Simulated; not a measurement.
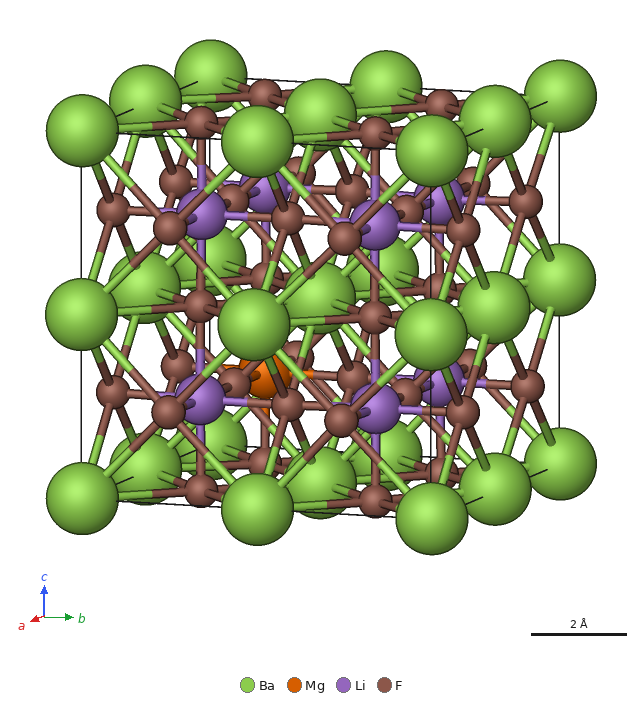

Fig. 1: The starting structure (ball-and-stick view of the cell of the calculation, seen slightly off an axis).

# Run report: Ba₈MgLi₇F₂₄, geometry relaxation (part 1 of 2)

Ba₈MgLi₇F₂₄ (defect cell, 40 atoms in the cell), computed with DFT, PBEsol, PAW, plane waves.

### The program's output
```
Pseudopotentials: kind: paw
Functional definition: PBEsol
  exchange = pbesol_x
  correlation = pbesol_c
Crystal: 40 atoms, lattice volume = 496.259 Å³
Basis set: ecut = 420 eV, 9771 PW (Γ), exchange–correlation on 108×108×108 points (8 copies of the dense FFT grid, shifted against one another)
Bands: 181, of which v1, the nominal top of the filled ones, is band 140 counted from 1 (139 counted from 0)
Symmetry: 1 space group operations
k-points: 1
Non-local potential: Ba, projectors of the file, l = 0: 3, l = 1: 2, l = 2: 2, l = 3: 2
Non-local potential: Mg, projectors of the file, l = 0: 3, l = 1: 2, l = 2: 1
Non-local potential: Li, projectors of the file, l = 0: 3, l = 1: 2, l = 2: 1
Non-local potential: F, projectors of the file, l = 0: 2, l = 1: 2, l = 2: 1
PAW form: soft (Blöchl's): semilocal exchange-correlation on the pseudo side does not see the compensation charge
PAW frozen core: Ba, regenerated for the run's functional, and the local potential with it (the file was generated under x = pbe(κ = 0.804, μ = 0.2195149727645171), c = pbe(β = 0.06672455060314922))
PAW frozen core: Mg, regenerated for the run's functional, and the local potential with it (the file was generated under x = pbe(κ = 0.804, μ = 0.2195149727645171), c = pbe(β = 0.06672455060314922))
PAW frozen core: F, regenerated for the run's functional, and the local potential with it (the file was generated under x = pbe(κ = 0.804, μ = 0.2195149727645171), c = pbe(β = 0.06672455060314922))
PAW one-centre angular grid: Ba, 194 points (default); XC on 64 Gauss nodes
PAW one-centre angular grid: Mg, 110 points (default); XC on 64 Gauss nodes
PAW one-centre angular grid: Li, 110 points (default); XC on 64 Gauss nodes
PAW one-centre angular grid: F, 110 points (default); XC on 64 Gauss nodes
Initial density: superposition of atomic densities (chi_scale 0.1, normalization cell, long waves kept (reshape's long-wave potential 0.18 eV rms))
Starting moments: Σ|m| = 1.001 μB on 7 of 40 sites
Initial wavefunctions: pseudopotential atomic-orbital guess
Functional: x = pbesol(κ = 0.804, μ = 0.12345679012345678), c = pbesol(β = 0.046)
SCF iter   1: F=—  HF=-69543.282617 eV  |F-HF|=—  |Δ(HF+E_count)|=         —  Δρ=7.70e-2 (↑7.70e-2 ↓7.35e-2)  dr2=9.99e1  dr2_m=1.61e-1  M=0.246 μB ∫|m|=0.333 μB  β_m=0.30  ethr=3.10e-3  ⟨swp⟩=10.5  Hψ=2234  notcnv=0  defer=34
preconditioner: auto → Resta (q_TF=auto, 2.479 Å⁻¹)  ε∞=4.5  [insulator: Δε(μ)=3.792 eV  Ē_g=13.748 eV  σ=0.010 eV  W_gap=0.65  n_scr=122 (ndim 8)  ℏωp=25.9 eV  f_vac=0.000  D(μ)=73.06/eV (n_scr^D=1188)  ε∞_Penn≈4.5]
spin=Collinear: Resta preconditioning applied to the charge; magnetization (m = ρ↑ − ρ↓) channel mixes plain (no charge-response kernel on spin).
SCF iter   2: F=—  HF=-69520.798543 eV  |F-HF|=—  |Δ(HF+E_count)|=    2.25e1  Δρ=2.53e-2 (↑2.53e-2 ↓2.38e-2)  dr2=1.68e1  dr2_m=8.97e-2  M=0.495 μB ∫|m|=0.544 μB  β_m=0.30  ethr=3.10e-3  ⟨swp⟩=4.0  Hψ=716  notcnv=0  defer=72
SCF iter   3: F=—  HF=-69516.872754 eV  |F-HF|=—  |Δ(HF+E_count)|=    3.93e0  Δρ=1.36e-2 (↑1.27e-2 ↓1.36e-2)  dr2=4.41e0  dr2_m=5.25e-2  M=0.883 μB ∫|m|=0.910 μB  β_m=0.30  ethr=3.10e-3  ⟨swp⟩=5.0  Hψ=586  notcnv=0  defer=72
SCF iter   4: F=—  HF=-69515.374987 eV  |F-HF|=—  |Δ(HF+E_count)|=    1.50e0  Δρ=6.04e-3 (↑5.29e-3 ↓6.04e-3)  dr2=3.00e-1  dr2_m=3.01e-2  M=0.996 μB ∫|m|=1.014 μB  β_m=0.30  ethr=1.58e-3  ⟨swp⟩=3.5  Hψ=717  notcnv=0  defer=72
SCF iter   5: F=—  HF=-69515.353854 eV  |F-HF|=—  |Δ(HF+E_count)|=   2.11e-2  Δρ=3.35e-3 (↑3.35e-3 ↓2.90e-3)  dr2=6.29e-2  dr2_m=1.66e-2  M=1.000 μB ∫|m|=1.016 μB  β_m=0.30  ethr=1.07e-4  ⟨swp⟩=3.0  Hψ=587  notcnv=0  defer=72
SCF iter   6: F=—  HF=-69515.382349 eV  |F-HF|=—  |Δ(HF+E_count)|=   2.85e-2  Δρ=2.01e-3 (↑2.01e-3 ↓1.26e-3)  dr2=1.01e-2  dr2_m=9.23e-3  M=1.000 μB ∫|m|=1.016 μB  β_m=0.30  ethr=2.26e-5  ⟨swp⟩=3.0  Hψ=715  notcnv=0  defer=72
SCF iter   7: F=—  HF=-69515.385264 eV  |F-HF|=—  |Δ(HF+E_count)|=   2.92e-3  Δρ=1.21e-3 (↑1.02e-3 ↓1.21e-3)  dr2=1.49e-3  dr2_m=5.17e-3  M=1.000 μB ∫|m|=1.020 μB  β_m=0.30  ethr=3.64e-6  ⟨swp⟩=3.5  Hψ=586  notcnv=0  defer=72
Mixer restart at iter 7: flushing history
spin-set hold released at iteration 7 (site moments contracting): the magnetisation degrees of freedom join the quasi-Newton model from the next iteration; the mixer history was flushed
SCF iter   8: F=—  HF=-69515.387367 eV  |F-HF|=—  |Δ(HF+E_count)|=   2.10e-3  Δρ=8.55e-4 (↑8.02e-4 ↓8.55e-4)  dr2=7.47e-4  dr2_m=2.93e-3  M=1.000 μB ∫|m|=1.024 μB  β_m=0.65  ethr=5.33e-7  ⟨swp⟩=2.0  Hψ=580  notcnv=0  defer=72
SCF iter   9: F=—  HF=-69515.390472 eV  |F-HF|=—  |Δ(HF+E_count)|=   3.10e-3  Δρ=2.92e-4 (↑2.92e-4 ↓2.10e-4)  dr2=9.90e-4  dr2_m=1.43e-4  M=1.000 μB ∫|m|=1.045 μB  β_m=0.75  ethr=2.68e-7  ⟨swp⟩=3.5  Hψ=594  notcnv=0  defer=72
SCF iter  10: F=—  HF=-69515.390727 eV  |F-HF|=—  |Δ(HF+E_count)|=   2.55e-4  Δρ=3.35e-4 (↑3.35e-4 ↓5.16e-5)  dr2=1.33e-3  dr2_m=1.14e-4  M=1.000 μB ∫|m|=1.052 μB  β_m=0.75  ethr=2.68e-7  ⟨swp⟩=3.0  Hψ=557  notcnv=0  defer=72
SCF iter  11: F=—  HF=-69515.390743 eV  |F-HF|=—  |Δ(HF+E_count)|=   1.57e-5  Δρ=3.35e-4 (↑3.35e-4 ↓6.11e-5)  dr2=1.34e-3  dr2_m=1.19e-4  M=1.000 μB ∫|m|=1.051 μB  β_m=0.88  ethr=2.68e-7  ⟨swp⟩=1.0  Hψ=290  notcnv=0  defer=72
SCF iter  12: F=—  HF=-69515.390148 eV  |F-HF|=—  |Δ(HF+E_count)|=   5.95e-4  Δρ=1.75e-4 (↑1.75e-4 ↓3.49e-5)  dr2=3.55e-4  dr2_m=3.29e-5  M=1.000 μB ∫|m|=1.051 μB  β_m=0.64  ethr=2.68e-7  ⟨swp⟩=4.5  Hψ=579  notcnv=0  defer=72
SCF iter  13: F=-69515.390698 eV  HF=-69515.390782 eV  |F-HF|=8.37e-5  |Δ(HF+E_count)|=   6.34e-4  Δρ=3.43e-4 (↑3.43e-4 ↓5.14e-5)  dr2=1.45e-3  dr2_m=1.17e-4  M=1.000 μB ∫|m|=1.053 μB  β_m=0.65  ethr=1.27e-7  ⟨swp⟩=3.5  Hψ=643  notcnv=0  defer=72  recentre
SCF iter  14: F=-69515.390699 eV  HF=-69515.390788 eV  |F-HF|=8.89e-5  |Δ(HF+E_count)|=   5.56e-6  Δρ=3.46e-4 (↑3.46e-4 ↓5.02e-5)  dr2=1.49e-3  dr2_m=1.18e-4  M=1.000 μB ∫|m|=1.054 μB  β_m=0.56  ethr=1.27e-7  ⟨swp⟩=1.0  Hψ=290  notcnv=0  defer=72
SCF iter  15: F=-69515.391365 eV  HF=-69515.391545 eV  |F-HF|=1.80e-4  |Δ(HF+E_count)|=   7.57e-4  Δρ=3.63e-4 (↑3.63e-4 ↓7.42e-5)  dr2=1.85e-3  dr2_m=1.21e-4  M=1.000 μB ∫|m|=1.058 μB  β_m=0.27  ethr=1.27e-7  ⟨swp⟩=4.5  Hψ=579  notcnv=0  defer=72
SCF iter  16: F=-69515.390899 eV  HF=-69515.391005 eV  |F-HF|=1.06e-4  |Δ(HF+E_count)|=   5.39e-4  Δρ=3.64e-4 (↑3.64e-4 ↓5.61e-5)  dr2=1.66e-3  dr2_m=1.30e-4  M=1.000 μB ∫|m|=1.054 μB  β_m=0.69  ethr=1.27e-7  ⟨swp⟩=3.5  Hψ=607  notcnv=0  defer=72
SCF iter  17: F=-69515.391501 eV  HF=-69515.391605 eV  |F-HF|=1.04e-4  |Δ(HF+E_count)|=   5.99e-4  Δρ=3.23e-4 (↑3.23e-4 ↓4.71e-5)  dr2=1.31e-3  dr2_m=1.01e-4  M=1.000 μB ∫|m|=1.058 μB  β_m=0.78  ethr=1.27e-7  ⟨swp⟩=4.0  Hψ=576  notcnv=0  defer=72
SCF iter  18: F=-69515.391993 eV  HF=-69515.392009 eV  |F-HF|=1.59e-5  |Δ(HF+E_count)|=   4.04e-4  Δρ=1.03e-4 (↑1.03e-4 ↓4.05e-5)  dr2=1.73e-4  dr2_m=9.08e-6  M=1.000 μB ∫|m|=1.064 μB  β_m=0.89  ethr=1.27e-7  ⟨swp⟩=4.0  Hψ=767  notcnv=0  defer=72
SCF iter  19: F=-69515.391942 eV  HF=-69515.391898 eV  |F-HF|=4.35e-5  |Δ(HF+E_count)|=   1.10e-4  Δρ=1.86e-4 (↑1.86e-4 ↓3.47e-5)  dr2=2.82e-4  dr2_m=4.25e-5  M=1.000 μB ∫|m|=1.067 μB  β_m=0.79  ethr=6.18e-8  ⟨swp⟩=4.0  Hψ=594  notcnv=0  defer=72
SCF iter  20: F=-69515.392001 eV  HF=-69515.391978 eV  |F-HF|=2.23e-5  |Δ(HF+E_count)|=   8.01e-5  Δρ=1.70e-4 (↑1.70e-4 ↓3.70e-5)  dr2=2.41e-4  dr2_m=3.42e-5  M=1.000 μB ∫|m|=1.067 μB  β_m=0.06  ethr=6.18e-8  ⟨swp⟩=2.0  Hψ=530  notcnv=0  defer=72
at 13 of the mixer's solves, the last at iteration 27, it left a direction of its history that read negative out of its fit and stepped the other way along it
relax step   1: F+E_penalty+E_count = -69515.39267588 eV  Δ(F+E_penalty+E_count) = +0.000e0 eV  max|allowed force component| = 8.733e-1 eV/Å  Δτ_max = 0.0000 Å  (33 SCF iters, dr2 threshold 2.25e-5 eV, accepted)
Initial density: handed on by an earlier stage of this run
Starting moments: Σ|m| = 1.001 μB on 7 of 40 sites; this step starts from the density that it was given
Initial wavefunctions: those handed on with the density
preconditioner: auto → Resta (q_TF=auto, 2.479 Å⁻¹)  ε∞=4.3  [insulator: Δε(μ)=0.061 eV  Ē_g=12.680 eV  σ=0.010 eV  W_gap=0.91  n_scr=122 (ndim 8)  ℏωp=23.2 eV  f_vac=0.000  D(μ)=8.69/eV (n_scr^D=56)  ε∞_Penn≈4.3]
spin=Collinear: Resta preconditioning applied to the charge; magnetization (m = ρ↑ − ρ↓) channel mixes plain (no charge-response kernel on spin).
relax step   2: F+E_penalty+E_count = -69515.39684298 eV  Δ(F+E_penalty+E_count) = -4.167e-3 eV  max|allowed force component| = 7.780e-1 eV/Å  Δτ_max = 0.1959 Å  (7 SCF iters, dr2 threshold 4.77e-5 eV, accepted)
preconditioner: auto → Resta (q_TF=auto, 2.479 Å⁻¹)  ε∞=4.3  [insulator: Δε(μ)=0.051 eV  Ē_g=12.689 eV  σ=0.010 eV  W_gap=0.85  n_scr=122 (ndim 8)  ℏωp=23.2 eV  f_vac=0.000  D(μ)=13.48/eV (n_scr^D=80)  ε∞_Penn≈4.3]
spin=Collinear: Resta preconditioning applied to the charge; magnetization (m = ρ↑ − ρ↓) channel mixes plain (no charge-response kernel on spin).
relax step   3: F+E_penalty+E_count = -69515.83330421 eV  Δ(F+E_penalty+E_count) = -4.365e-1 eV  max|allowed force component| = 1.157e-1 eV/Å  Δτ_max = 0.1208 Å  (6 SCF iters, dr2 threshold 3.78e-5 eV, accepted)
preconditioner: auto → Resta (q_TF=auto, 2.479 Å⁻¹)  ε∞=4.3  [insulator: Δε(μ)=0.053 eV  Ē_g=12.716 eV  σ=0.010 eV  W_gap=0.87  n_scr=122 (ndim 8)  ℏωp=23.2 eV  f_vac=0.000  D(μ)=12.37/eV (n_scr^D=80)  ε∞_Penn≈4.3]
spin=Collinear: Resta preconditioning applied to the charge; magnetization (m = ρ↑ − ρ↓) channel mixes plain (no charge-response kernel on spin).
SCF iter   5: F=—  HF=-69515.840403 eV  |F-HF|=—  |Δ(HF+E_count)|=   7.19e-4  Δρ=9.41e-6 (↑9.41e-6 ↓7.92e-6)  dr2=2.86e-6  dr2_m=2.54e-8  M=1.000 μB ∫|m|=1.068 μB  β_m=0.87  ethr=1.28e-8  ⟨swp⟩=2.0  Hψ=534  notcnv=0  defer=72
SCF iter   6: F=—  HF=-69515.840403 eV  |F-HF|=—  |Δ(HF+E_count)|=   1.05e-7  Δρ=6.29e-6 (↑6.29e-6 ↓5.45e-6)  dr2=5.23e-7  dr2_m=9.40e-9  M=1.000 μB ∫|m|=1.068 μB  β_m=0.89  ethr=1.02e-9  ⟨swp⟩=2.0  Hψ=570  notcnv=0  defer=72
SCF iter   7: F=—  HF=-69515.840403 eV  |F-HF|=—  |Δ(HF+E_count)|=   2.54e-8  Δρ=4.49e-6 (↑4.49e-6 ↓3.91e-6)  dr2=2.59e-7  dr2_m=4.33e-9  M=1.000 μB ∫|m|=1.068 μB  β_m=0.83  ethr=3.58e-11  ⟨swp⟩=13.5  Hψ=1923  notcnv=0
iter 8 did not close the SCF: its close was put off for a magnetic moment that had not settled (scf_convergence_deferred on its scf_iter line)
SCF iter   8: F=-69515.840403 eV  HF=-69515.840403 eV  |F-HF|=9.82e-9  |Δ(HF+E_count)|=   3.68e-8  Δρ=1.71e-6 (↑1.71e-6 ↓7.21e-7)  dr2=5.22e-8  dr2_m=1.98e-9  M=1.000 μB ∫|m|=1.068 μB  β_m=0.91  ethr=3.58e-11  ⟨swp⟩=2.0  Hψ=1049  notcnv=0
SCF iter   9: F=-69515.840403 eV  HF=-69515.840403 eV  |F-HF|=3.57e-9  |Δ(HF+E_count)|=  9.75e-10  Δρ=7.40e-7 (↑7.40e-7 ↓6.06e-7)  dr2=8.92e-9  dr2_m=1.35e-10  M=1.000 μB ∫|m|=1.068 μB  ethr=1.87e-11  ⟨swp⟩=2.0  Hψ=974  notcnv=0
SCF 4 converged in 9 iterations: F = -69515.840403 eV  dr2 = 8.92e-9
  greatest PAW one-centre occupation: 1.000 electrons in one spin orbital (limit 2), on the Mg atom at site 8 (counted from 0), in its partial waves of l = 0
relax step   4: F+E_penalty+E_count = -69515.84040256 eV  Δ(F+E_penalty+E_count) = -7.098e-3 eV  max|allowed force component| = 5.082e-2 eV/Å  Δτ_max = 0.0159 Å  (9 SCF iters, accepted)
SCF iter   1: F=—  HF=-69515.840681 eV  |F-HF|=—  |Δ(HF+E_count)|=         —  Δρ=2.08e-4 (↑2.08e-4 ↓1.62e-4)  dr2=6.24e-4  dr2_m=1.21e-5  M=1.000 μB ∫|m|=1.068 μB  β_m=0.30  ethr=2.77e-6  ⟨swp⟩=3.0  Hψ=692  notcnv=0  defer=72
preconditioner: auto → Resta (q_TF=auto, 2.479 Å⁻¹)  ε∞=4.3  [insulator: Δε(μ)=0.053 eV  Ē_g=12.714 eV  σ=0.010 eV  W_gap=0.87  n_scr=122 (ndim 8)  ℏωp=23.2 eV  f_vac=0.000  D(μ)=12.08/eV (n_scr^D=80)  ε∞_Penn≈4.3]
spin=Collinear: Resta preconditioning applied to the charge; magnetization (m = ρ↑ − ρ↓) channel mixes plain (no charge-response kernel on spin).
SCF iter   2: F=—  HF=-69515.840588 eV  |F-HF|=—  |Δ(HF+E_count)|=   9.32e-5  Δρ=1.42e-4 (↑1.42e-4 ↓1.11e-4)  dr2=3.03e-4  dr2_m=6.42e-6  M=1.000 μB ∫|m|=1.068 μB  β_m=0.61  ethr=2.24e-7  ⟨swp⟩=1.0  Hψ=418  notcnv=0  defer=72
SCF iter   3: F=—  HF=-69515.840509 eV  |F-HF|=—  |Δ(HF+E_count)|=   7.90e-5  Δρ=2.10e-5 (↑2.10e-5 ↓2.02e-5)  dr2=8.87e-6  dr2_m=7.31e-8  M=1.000 μB ∫|m|=1.069 μB  β_m=0.61  ethr=1.08e-7  ⟨swp⟩=2.0  Hψ=463  notcnv=0  defer=72
SCF iter   4: F=—  HF=-69515.841228 eV  |F-HF|=—  |Δ(HF+E_count)|=   7.19e-4  Δρ=9.21e-6 (↑9.21e-6 ↓8.65e-6)  dr2=1.79e-6  dr2_m=1.29e-8  M=1.000 μB ∫|m|=1.069 μB  β_m=0.77  ethr=3.18e-9  ⟨swp⟩=2.0  Hψ=532  notcnv=0  defer=72
SCF iter   5: F=—  HF=-69515.841227 eV  |F-HF|=—  |Δ(HF+E_count)|=   2.73e-7  Δρ=3.10e-6 (↑3.10e-6 ↓2.52e-6)  dr2=1.93e-7  dr2_m=2.39e-9  M=1.000 μB ∫|m|=1.069 μB  β_m=0.82  ethr=6.43e-10  ⟨swp⟩=2.0  Hψ=544  notcnv=0  defer=72
iter 6 did not close the SCF: its close was put off for a magnetic moment that had not settled (scf_convergence_deferred on its scf_iter line)
SCF iter   6: F=-69515.841227 eV  HF=-69515.841227 eV  |F-HF|=1.93e-8  |Δ(HF+E_count)|=   4.86e-9  Δρ=1.86e-6 (↑1.86e-6 ↓1.60e-6)  dr2=4.80e-8  dr2_m=8.27e-10  M=1.000 μB ∫|m|=1.069 μB  β_m=0.83  ethr=3.58e-11  ⟨swp⟩=11.0  Hψ=1725  notcnv=0
iter 7 did not close the SCF: its close was put off for a magnetic moment that had not settled (scf_convergence_deferred on its scf_iter line)
SCF iter   7: F=-69515.841227 eV  HF=-69515.841227 eV  |F-HF|=7.73e-9  |Δ(HF+E_count)|=  1.46e-11  Δρ=1.09e-6 (↑1.09e-6 ↓8.84e-7)  dr2=1.65e-8  dr2_m=3.44e-10  M=1.000 μB ∫|m|=1.069 μB  β_m=0.83  ethr=1.72e-11  ⟨swp⟩=2.0  Hψ=915  notcnv=0
SCF iter   8: F=-69515.841227 eV  HF=-69515.841227 eV  |F-HF|=7.71e-10  |Δ(HF+E_count)|=   1.62e-9  Δρ=4.59e-7 (↑4.59e-7 ↓1.99e-7)  dr2=3.88e-9  dr2_m=1.42e-10  M=1.000 μB ∫|m|=1.069 μB  ethr=5.91e-12  ⟨swp⟩=2.0  Hψ=929  notcnv=0
SCF 5 converged in 8 iterations: F = -69515.841227 eV  dr2 = 3.88e-9
relax step   5: F+E_penalty+E_count = -69515.84122727 eV  Δ(F+E_penalty+E_count) = -8.247e-4 eV  max|allowed force component| = 7.070e-3 eV/Å  Δτ_max = 0.0044 Å  (8 SCF iters, accepted)
```

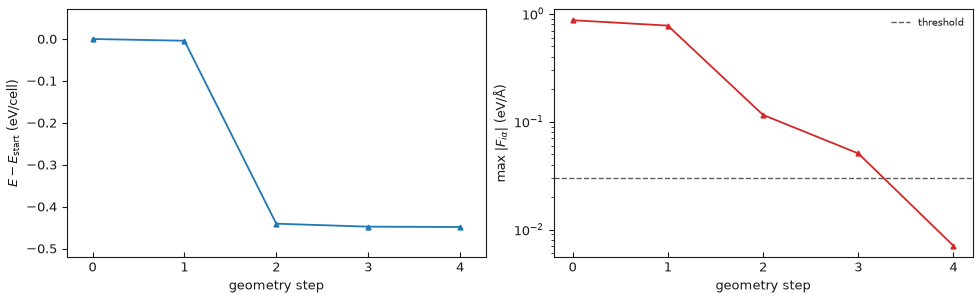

Fig. 2: Progress of the relaxation, step by step (the first geometry is step 0 here and step 1 in the log).

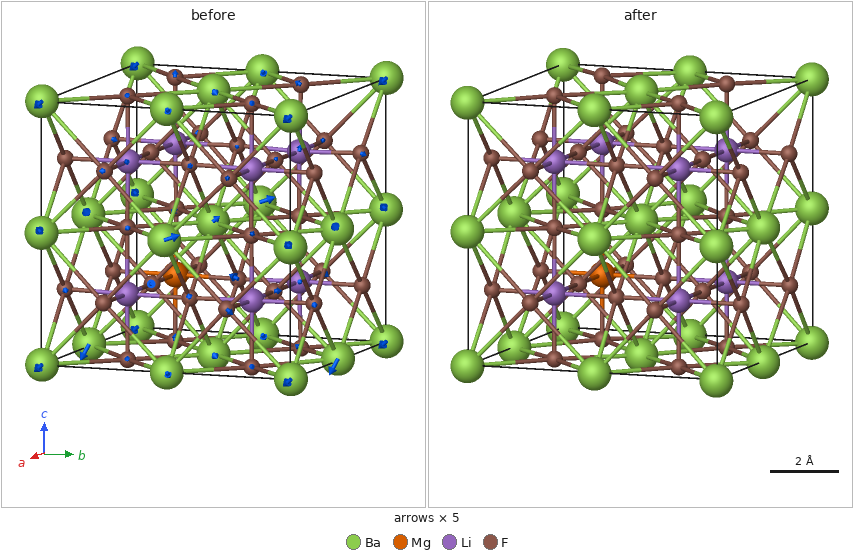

Fig. 3: Before (left) and after (right) the relaxation, at one scale (ball-and-stick view of the cell of the calculation, seen slightly off an axis). The blue arrows give the displacements, magnified 5 times. The energy falls by 0.449 eV per cell of the calculation in 4 geometry steps. The largest force component goes from 0.87 to 0.0071 eV/Å. The largest move is that of Ba5, 0.11 Å. Largest moves by element: Ba 0.11 Å, F 0.07 Å, Li 0.05 Å, Mg 0.01 Å. The cell doesn't change. Among the contacts that change: Ba5–F32 2.864 → 2.742 Å, Ba4–F18 2.739 → 2.853 Å, Ba4–F28 2.850 → 2.741 Å, Ba5–F33 2.748 → 2.854 Å. Among the angles that change: Ba2–F27–Ba4 91.6° → 87.6°, Ba4–F35–Mg9 87.3° → 91.4°, Ba5–F31–Ba6 88.4° → 92.3°. (Atoms are counted from 1 in the order of the input.)

```
SCF converged after 8 iterations
Magnetization: 1.0000 μB (140.0000 up, 139.0000 down)
Absolute magnetization: 1.0798 μB (∫|ρ↑−ρ↓|, with the PAW one-centre terms)
Spin contamination: 0.0009 ħ² per cell (⟨S²⟩ above its minimum at these occupations)
Per-site moments (μB) at R_I (Å): [(0.033393235913658274, 1.1305851443277475), (0.03399720976223484, 1.1306594757898136), (0.03395049375489747, 1.130692425256675), (0.034501433455500934, 1.130658376010403), (0.03432300521729458, 1.1310646869955605), (0.03375127186692101, 1.1306206839959838), (0.03373509346852383, 1.1310088242988405), (0.033091062709196956, 1.1302296099464813), (3.037104211376818e-
Free energy (F): -69515.841227 eV
Harris-Foulkes:  -69515.841227 eV  (|F-HF|=7.71e-10)
Internal energy: -69515.836518 eV  (E = F + TS)
E sigma→0 (E₀):  -69515.838872 eV
Entropy (-TS):   -0.004710 eV (-0.118 meV/atom)
Fermi energy:    12.528759 eV
```

The PBEsol relaxation behind this (40 atoms in its input) took 59 s on 8 threads of AMD EPYC 7R13. The command was `dft run in.yaml --threads 8 --pin off --max-ram 13300MiB --runs-dir r --events-out ev --progress --plain`. The host was shared, so the time is rough. The program was a development build.
